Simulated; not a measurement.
# LiF (001) on Ag(100): work function and capacitance, part 3 of 6

How does LiF (001) on Ag(100) act as a gate dielectric or work-function layer?

Plane-wave DFT, PBE-D3(BJ), built-in PAW.

So far, work function, upper face (eV): step 2 (the bare metal) 4.28; step 3 (6 atoms, units 1) 3.58.

**7. Relaxing in the field, 6 atoms, units 1, field 0.1 V/Å**

This step: plane-wave DFT, PBE-D3(BJ), built-in PAW.

Now the atoms may follow the field. A weak field makes forces of meV/Å to tens of meV/Å, so the force tolerance is set well below the usual one.

The input, input.yaml:

```yaml
crystal:
  lattice:
    - [2.84964033, 0.0, 0.0]
    - [0.0, 2.84964033, 0.0]
    - [0.0, 0.0, 26.3289638078]
  atoms:
    - { symbol: Ag, position: [0.5, 0.5, 0.341828872] }
    - { symbol: Ag, position: [0.0, 0.0, 0.4204237337] }
    - { symbol: Ag, position: [0.5, 0.5, 0.4994126119] }
    - { symbol: Ag, position: [0.0, 0.0, 0.5775080401] }
    - { symbol: Li, position: [0.5, 0.5, 0.6794473933] }
    - { symbol: F, position: [0.0, 0.0, 0.682372497] }
kpoints:
  mp_grid: { grid: [12, 12, 1] }
hamiltonian:
  xc: pbe
  dispersion: d3bj
scf:
  occupations: { method: fermi_dirac, width: 0.1 }
  convergence: { dr2_threshold: 1.0e-10 }
efield:
  axis: 3
  dipole_correction: true
  ramp_position: 0.97
  ramp_width: 0.06
  amplitude: 0.1
relax:
  f_tol: 0.001
  max_steps: 60
  constraints: [{ sites: [0, 1] }]
output:
  write_potential: true
  write_density: true
  volumetric_format: npy
```

Command:

```
$ dft run input.yaml --threads 4 --pin off --max-ram 12288MiB --backend cpu --events-out ev --progress --plain --runs-dir out
```

Numbers of over 12 decimals in the logs are rounded to 6 here.

What it wrote:

```text
[...]
Crystal: 6 atoms, lattice volume = 213.803 Å³
Basis set: ecut = 420 eV, 4195 PW (Γ), exchange–correlation on 40×40×360 points (8 copies of the dense FFT grid, shifted against one another)
Bands: 52, of which v1, the nominal top of the filled ones, is band 43 counted from 1 (42 counted from 0)
Symmetry: 8 space group operations
[...]
k-points: 28 of 144
[...]
SCF iter   1: F=—  HF=-31381.787576 eV  |F-HF|=—  |Δ(HF+E_count)|=         —  Δρ=5.54e-2  dr2=1.08e1  ethr=3.10e-3  p=0.053 e·Å  D=4.52e-2 V/Å  ΔV_dip=-1.19 eV  dr2_dipole=1.46e0  V_vac-E_F(+/−)=5.39/4.18 eV  ⟨swp⟩=8.7  Hψ=6194  notcnv=0  defer=18
[...]
SCF iter  14: F=-31379.310561 eV  HF=-31379.310561 eV  |F-HF|=2.84e-10  |Δ(HF+E_count)|=   1.05e-9  Δρ=1.82e-7  dr2=6.48e-11  ethr=1.00e-12  p=0.077 e·Å  D=6.54e-2 V/Å  ΔV_dip=-1.72 eV  dr2_dipole=3.05e-13  V_vac-E_F(+/−)=4.27/3.59 eV  ⟨swp⟩=7.0  Hψ=7188  notcnv=0
SCF 1 converged in 14 iterations: F = -31379.310561 eV  dr2 = 6.48e-11
[...]
relax step   1: F+E_penalty+E_count = -31379.31056101 eV  Δ(F+E_penalty+E_count) = +0.000e0 eV  max|allowed force component| = 4.691e-2 eV/Å  Δτ_max = 0.0000 Å  (14 SCF iters, accepted)
[...]
SCF iter   8: F=-31379.310775 eV  HF=-31379.310775 eV  |F-HF|=3.53e-10  |Δ(HF+E_count)|=   3.14e-9  Δρ=1.59e-7  dr2=5.00e-11  ethr=1.00e-12  p=0.084 e·Å  D=7.07e-2 V/Å  ΔV_dip=-1.86 eV  dr2_dipole=7.07e-12  V_vac-E_F(+/−)=4.13/3.59 eV  ⟨swp⟩=6.0  Hψ=8059  notcnv=0
SCF 2 converged in 8 iterations: F = -31379.310775 eV  dr2 = 5.00e-11
relax step   2: F+E_penalty+E_count = -31379.31077493 eV  Δ(F+E_penalty+E_count) = -2.139e-4 eV  max|allowed force component| = 1.383e-2 eV/Å  Δτ_max = 0.0118 Å  (8 SCF iters, accepted)
SCF iter   1: F=—  HF=-31379.310968 eV  |F-HF|=—  |Δ(HF+E_count)|=         —  Δρ=1.01e-4  dr2=7.26e-5  ethr=1.34e-6  p=0.084 e·Å  D=7.07e-2 V/Å  ΔV_dip=-1.86 eV  dr2_dipole=1.50e-5  V_vac-E_F(+/−)=4.13/3.59 eV  ⟨swp⟩=2.3  Hψ=2546  notcnv=0  defer=69
[...]
SCF iter   7: F=-31379.310800 eV  HF=-31379.310800 eV  |F-HF|=1.67e-10  |Δ(HF+E_count)|=   2.96e-9  Δρ=2.27e-7  dr2=8.40e-11  ethr=1.00e-12  p=0.082 e·Å  D=6.96e-2 V/Å  ΔV_dip=-1.83 eV  dr2_dipole=1.13e-12  V_vac-E_F(+/−)=4.16/3.59 eV  ⟨swp⟩=6.0  Hψ=8218  notcnv=0
SCF 3 converged in 7 iterations: F = -31379.310800 eV  dr2 = 8.40e-11
relax step   3: F+E_penalty+E_count = -31379.31079963 eV  Δ(F+E_penalty+E_count) = -2.471e-5 eV  max|allowed force component| = 6.694e-4 eV/Å  Δτ_max = 0.0034 Å  (7 SCF iters, accepted)
SCF iter   1: F=—  HF=-31379.310952 eV  |F-HF|=—  |Δ(HF+E_count)|=         —  Δρ=4.27e-5  dr2=9.25e-6  ethr=2.09e-7  p=0.082 e·Å  D=6.96e-2 V/Å  ΔV_dip=-1.83 eV  dr2_dipole=2.80e-7  V_vac-E_F(+/−)=4.16/3.59 eV  ⟨swp⟩=2.2  Hψ=2508  notcnv=0  defer=69
[...]
SCF iter   7: F=-31379.310800 eV  HF=-31379.310800 eV  |F-HF|=3.64e-11  |Δ(HF+E_count)|=  1.38e-10  Δρ=1.09e-7  dr2=2.96e-11  ethr=1.00e-12  p=0.082 e·Å  D=6.95e-2 V/Å  ΔV_dip=-1.83 eV  dr2_dipole=2.57e-12  V_vac-E_F(+/−)=4.16/3.59 eV  ⟨swp⟩=7.0  Hψ=6874  notcnv=0
SCF 4 converged in 7 iterations: F = -31379.310800 eV  dr2 = 2.96e-11
relax step   4: F+E_penalty+E_count = -31379.31080048 eV  Δ(F+E_penalty+E_count) = -8.533e-7 eV  max|allowed force component| = 4.896e-4 eV/Å  Δτ_max = 0.0014 Å  (7 SCF iters, accepted)
[...]
SCF converged after 7 iterations
Free energy (F): -31379.310800 eV
[...]
Internal energy: -31379.271101 eV  (E = F + TS)
E sigma→0 (E₀):  -31379.290951 eV
Entropy (-TS):   -0.039699 eV (-6.617 meV/atom)
Fermi energy:    3.618931 eV
Dipole field:    D = 0.069537 V/Å  (p = 0.082161 e·Å, saw-weighted, corrected)
Work function:   not extracted (applied field tilts the vacuum); planar V_es + V_field profile in the machine report
[...]
--- Forces (eV/Å), atoms counted from 1 ---
  atom   1  Ag     0.00000000     0.00000000    -0.01314240
  atom   2  Ag     0.00000000     0.00000000     0.01300836
  atom   3  Ag     0.00000000     0.00000000    -0.00009210
  atom   4  Ag     0.00000000     0.00000000    -0.00005382
  atom   5  Li    -0.00000000     0.00000000     0.00048958
  atom   6  F      0.00000000     0.00000000    -0.00021325
  max |Σ_I F_I| component: 3.62e-6 eV/Å
--- Band table (eV; the first three rows and the last of 28) ---
  k-point 0: bands = [... 39 lower, 0.5341, 0.6326, 0.6993, 0.6993, 0.9929, 3.4056, 4.8557, 6.6714, ... 5 higher]
  k-point 1: bands = [... 39 lower, 0.3884, 0.4585, 0.5821, 0.7224, 1.3140, 3.6142, 5.1460, 6.7877, ... 5 higher]
  k-point 2: bands = [... 39 lower, 0.3524, 0.3624, 0.5458, 0.7179, 1.8179, 4.1583, 5.8956, 7.1325, ... 5 higher]
  k-point 27: bands = [... 39 lower, 1.0839, 1.1551, 6.1227, 6.1227, 8.0079, 8.0079, 10.3664, 10.3664, ... 5 higher]
--- Relaxed structure (4 steps of the walk, 4 accepted, 0 SCFs on fresh bases) ---
  F+E_penalty+E_count = -31379.31080048 eV   max|allowed force component| = 4.896e-4 eV/Å
  atoms:
    - { symbol: Ag, position: [0.5, 0.5, 0.341829] }
    - { symbol: Ag, position: [0.0, 0.0, 0.420424] }
    - { symbol: Ag, position: [0.5, 0.5, 0.499405] }
    - { symbol: Ag, position: [0, 0.0, 0.577497] }
    - { symbol: Li, position: [0.5, 0.5, 0.679586] }
    - { symbol: F, position: [0, 0.0, 0.682102] }
```

Run time: 28 s. Hardware: 4 threads of Arm Neoverse V1, shared host; peak memory 0.63 GiB; 1.8 min of CPU time.

Relaxation path:

| step | energy less that of the first step (eV) | largest force component (eV/Å) |
| --- | --- | --- |
| 1 | 0.0000 | 0.0469 |
| 2 | -0.0002 | 0.0138 |
| 3 | -0.0002 | 0.0007 |
| 4 | -0.0002 | 0.0005 |

Forces are held to the 8 operations that the run works with; a distortion that breaks them can't arise in this run.

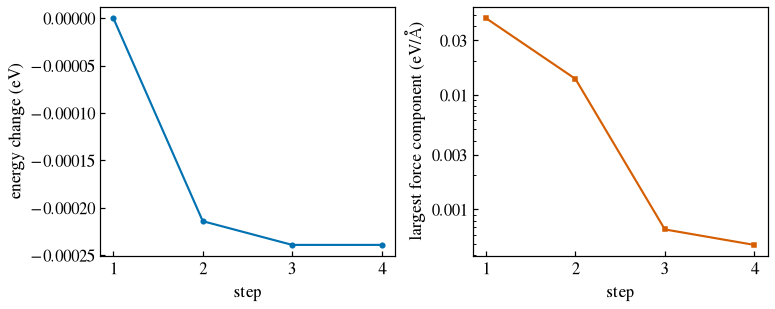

Energy and largest force along the relaxation.

Final coordinates:

```
Ag Li F
1.0
     2.84964    0.00000    0.00000
     0.00000    2.84964    0.00000
     0.00000    0.00000   26.32896
Ag Li F
4 1 1
Direct
  0.50000 0.50000 0.34183
  0.00000 0.00000 0.42042
  0.50000 0.50000 0.49941
  0.00000 0.00000 0.57750
  0.50000 0.50000 0.67959
  0.00000 0.00000 0.68210
```

This step gave:

```
energy at zero smearing : -31379.2910 eV
dipole along the normal : 0.08216 e·Å
```

The relaxation took 4 steps and lowered the energy by 2.4e-4 eV; the largest force on the free atoms ends at 4.9e-4 eV/Å.

The dipole is 0.0822 e·Å.

**8. Relaxing in the field, 6 atoms, units 1, field -0.1 V/Å**

The opposite sign, again from the field-free geometry; the difference of the two cancels what relaxes without a field.

Changes to input.yaml since step 7:

```diff
@@ -25,3 +25,3 @@
   ramp_width: 0.06
-  amplitude: 0.1
+  amplitude: -0.1
 relax:
```

What it wrote:

```text
[...]
Crystal: 6 atoms, lattice volume = 213.803 Å³
Basis set: ecut = 420 eV, 4195 PW (Γ), exchange–correlation on 40×40×360 points (8 copies of the dense FFT grid, shifted against one another)
Bands: 52, of which v1, the nominal top of the filled ones, is band 43 counted from 1 (42 counted from 0)
Symmetry: 8 space group operations
[...]
k-points: 28 of 144
[...]
SCF iter   1: F=—  HF=-31381.761880 eV  |F-HF|=—  |Δ(HF+E_count)|=         —  Δρ=5.52e-2  dr2=1.07e1  ethr=3.10e-3  p=-0.053 e·Å  D=-4.51e-2 V/Å  ΔV_dip=1.19 eV  dr2_dipole=1.41e0  V_vac-E_F(+/−)=4.25/5.49 eV  ⟨swp⟩=9.1  Hψ=6303  notcnv=0  defer=17
[...]
SCF iter  14: F=-31379.304607 eV  HF=-31379.304607 eV  |F-HF|=6.18e-11  |Δ(HF+E_count)|=  8.37e-10  Δρ=1.66e-7  dr2=5.62e-11  ethr=1.00e-12  p=-0.018 e·Å  D=-1.50e-2 V/Å  ΔV_dip=0.39 eV  dr2_dipole=2.15e-13  V_vac-E_F(+/−)=2.83/4.86 eV  ⟨swp⟩=7.0  Hψ=7176  notcnv=0
SCF 1 converged in 14 iterations: F = -31379.304607 eV  dr2 = 5.62e-11
[...]
relax step   1: F+E_penalty+E_count = -31379.30460712 eV  Δ(F+E_penalty+E_count) = +0.000e0 eV  max|allowed force component| = 4.986e-2 eV/Å  Δτ_max = 0.0000 Å  (14 SCF iters, accepted)
[...]
SCF iter   8: F=-31379.304842 eV  HF=-31379.304842 eV  |F-HF|=1.80e-9  |Δ(HF+E_count)|=   3.90e-9  Δρ=1.92e-7  dr2=5.83e-11  ethr=1.00e-12  p=-0.024 e·Å  D=-2.06e-2 V/Å  ΔV_dip=0.54 eV  dr2_dipole=3.70e-12  V_vac-E_F(+/−)=2.98/4.86 eV  ⟨swp⟩=5.9  Hψ=8062  notcnv=0
SCF 2 converged in 8 iterations: F = -31379.304842 eV  dr2 = 5.83e-11
relax step   2: F+E_penalty+E_count = -31379.30484247 eV  Δ(F+E_penalty+E_count) = -2.353e-4 eV  max|allowed force component| = 1.485e-2 eV/Å  Δτ_max = 0.0143 Å  (8 SCF iters, accepted)
SCF iter   1: F=—  HF=-31379.305021 eV  |F-HF|=—  |Δ(HF+E_count)|=         —  Δρ=1.08e-4  dr2=8.48e-5  ethr=1.45e-6  p=-0.024 e·Å  D=-2.06e-2 V/Å  ΔV_dip=0.54 eV  dr2_dipole=2.11e-5  V_vac-E_F(+/−)=2.98/4.86 eV  ⟨swp⟩=2.3  Hψ=2640  notcnv=0  defer=67
[...]
SCF iter   8: F=-31379.304872 eV  HF=-31379.304872 eV  |F-HF|=1.02e-10  |Δ(HF+E_count)|=  3.38e-10  Δρ=7.59e-8  dr2=1.19e-11  ethr=1.00e-12  p=-0.023 e·Å  D=-1.93e-2 V/Å  ΔV_dip=0.51 eV  dr2_dipole=2.84e-14  V_vac-E_F(+/−)=2.94/4.86 eV  ⟨swp⟩=7.0  Hψ=7039  notcnv=0
SCF 3 converged in 8 iterations: F = -31379.304872 eV  dr2 = 1.19e-11
relax step   3: F+E_penalty+E_count = -31379.30487239 eV  Δ(F+E_penalty+E_count) = -2.992e-5 eV  max|allowed force component| = 7.158e-4 eV/Å  Δτ_max = 0.0033 Å  (8 SCF iters, accepted)
[...]
SCF converged after 8 iterations
Free energy (F): -31379.304872 eV
[...]
Internal energy: -31379.265259 eV  (E = F + TS)
E sigma→0 (E₀):  -31379.285066 eV
Entropy (-TS):   -0.039613 eV (-6.602 meV/atom)
Fermi energy:    3.610538 eV
Dipole field:    D = -0.019349 V/Å  (p = -0.022862 e·Å, saw-weighted, corrected)
Work function:   not extracted (applied field tilts the vacuum); planar V_es + V_field profile in the machine report
[...]
--- Forces (eV/Å), atoms counted from 1 ---
  atom   1  Ag    -0.00000000     0.00000000    -0.00976895
  atom   2  Ag    -0.00000000     0.00000000     0.01134567
  atom   3  Ag    -0.00000000     0.00000000    -0.00051906
  atom   4  Ag    -0.00000000     0.00000000    -0.00071581
  atom   5  Li    -0.00000000     0.00000000    -0.00034559
  atom   6  F     -0.00000000     0.00000000     0.00000176
  max |Σ_I F_I| component: 1.98e-6 eV/Å
--- Band table (eV; the first three rows and the last of 28) ---
  k-point 0: bands = [... 39 lower, 0.5250, 0.6253, 0.6907, 0.6907, 0.9793, 3.4041, 4.8501, 6.3603, ... 5 higher]
  k-point 1: bands = [... 39 lower, 0.3795, 0.4496, 0.5744, 0.7139, 1.3013, 3.6120, 5.1422, 6.4804, ... 5 higher]
  k-point 2: bands = [... 39 lower, 0.3407, 0.3552, 0.5371, 0.7094, 1.8055, 4.1556, 5.8959, 6.8390, ... 5 higher]
  k-point 27: bands = [... 39 lower, 1.0726, 1.1501, 6.1142, 6.1142, 7.9986, 7.9986, 10.3557, 10.3557, ... 5 higher]
--- Relaxed structure (3 steps of the walk, 3 accepted, 0 SCFs on fresh bases) ---
  F+E_penalty+E_count = -31379.30487239 eV   max|allowed force component| = 7.158e-4 eV/Å
  atoms:
    - { symbol: Ag, position: [0.5, 0.5, 0.341829] }
    - { symbol: Ag, position: [0.0, 0.0, 0.420424] }
    - { symbol: Ag, position: [0.5, 0.5, 0.499413] }
    - { symbol: Ag, position: [0, 0.0, 0.577534] }
    - { symbol: Li, position: [0.5, 0.5, 0.679456] }
    - { symbol: F, position: [0, 0.0, 0.682789] }
```

Wall time 24 s (4 threads); peak memory 0.63 GiB; 91 s of CPU time.

The steps of the relaxation:

```csv
step,energy less that of the first step (eV),largest force component (eV/Å)
1,0.0000,0.0499
2,-0.0002,0.0148
3,-0.0003,0.0007
```

Forces are held to the 8 operations that the run works with; a distortion that breaks them can't arise in this run.

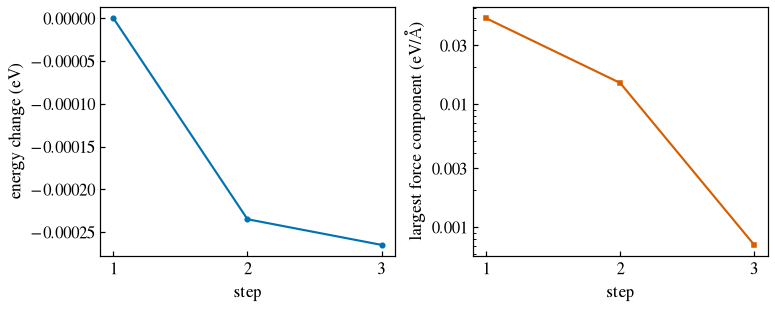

Energy and largest force along the relaxation.

The atoms that moved most (Å):

| atom | dx | dy | dz | length |
| --- | --- | --- | --- | --- |
| F6 | 0.000 | 0.000 | 0.011 | 0.011 |

The relaxed structure:

```cif
data_structure
_symmetry_space_group_name_H-M 'P 1'
_symmetry_Int_Tables_number 1
_cell_length_a 2.8496
_cell_length_b 2.8496
_cell_length_c 26.3290
_cell_angle_alpha 90.000
_cell_angle_beta 90.000
_cell_angle_gamma 90.000
_cell_volume 213.80
loop_
_atom_site_label
_atom_site_type_symbol
_atom_site_fract_x
_atom_site_fract_y
_atom_site_fract_z
_atom_site_occupancy
Ag1 Ag 0.50000 0.50000 0.34183 1
Ag2 Ag 0.00000 0.00000 0.42042 1
Ag3 Ag 0.50000 0.50000 0.49941 1
Ag4 Ag 0.00000 0.00000 0.57753 1
Li5 Li 0.50000 0.50000 0.67946 1
F6 F 0.00000 0.00000 0.68279 1
```

Numbers from this step:

- energy at zero smearing: -31379.2851 eV
- dipole along the normal: -0.02286 e·Å

The relaxation took 3 steps and lowered the energy by 2.7e-4 eV; the largest force on the free atoms ends at 7.2e-4 eV/Å.

The dipole is -0.0229 e·Å.

**9. Response with the atoms relaxed, 6 atoms, units 1**

This step: plane-wave DFT, PBE-D3(BJ), built-in PAW; a film on a metal in a field, atoms relaxed.

The two relaxed runs give the static response.

Numbers from this step:

| Quantity | Value |
| --- | --- |
| equivalent conductor thickness p/(ε₀AE) | 11.70 Å |
| distance between the outer atoms | 8.977 Å |
| vacuum-equivalent thickness | -1.119 Å |
| film thickness | 2.771 Å |

Local field over the applied field, running mean. From the potentials at -0.1 and 0.1 V/Å; running mean over 2.069 and then 2.015 Å. Local field over applied field against z:

```
z (Å)  local field over applied field
    5                           0.981
    6                           0.902
    7                           0.662
    8                           0.301
    9                          0.0545
   10                         -7.3e-4
   11                          8.9e-4
   12                         0.00223
   13                        -0.00222
   14                        -0.00262
   15                          0.0402
   16                         -0.0604
   17                          0.0260
   18                           0.343
   19                           0.415
   20                           0.673
   21                           0.973
   22                           0.998
```

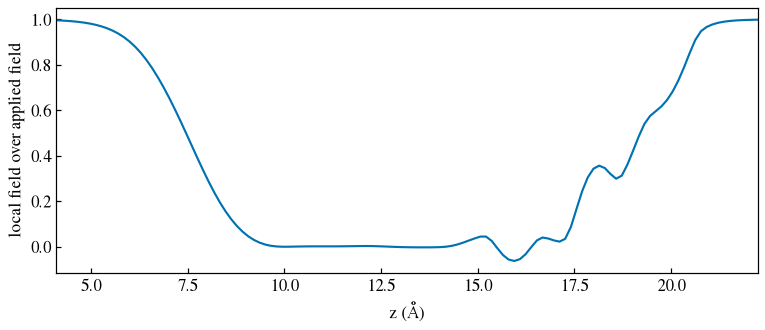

Local field over applied field, plotted against z.

From the metal's top layer to the film's top atom it is 2.8 Å, gap included. Seen from far outside, the potential is that of a bare conductor whose surface lies 1.12 Å over the top atom: the vacuum-equivalent thickness, -1.12 Å.

(Continued in part 4 of 6.)

[Logs are printed without paths, hosts, clocks, repeated set-up lines and the standing remarks that a program may print on its own settings, such as how far it seeks lower states.]

[Hosts, paths, dates, database ids (printed as entryN), source tags and the programs' standing remarks are cut or masked in the printed files.]

[Maps of the electrostatic potential energy from the program leave out the sawtooth potential of an applied field or a dipole correction, so their vacuum need not be flat; planar profiles and work functions include it.]
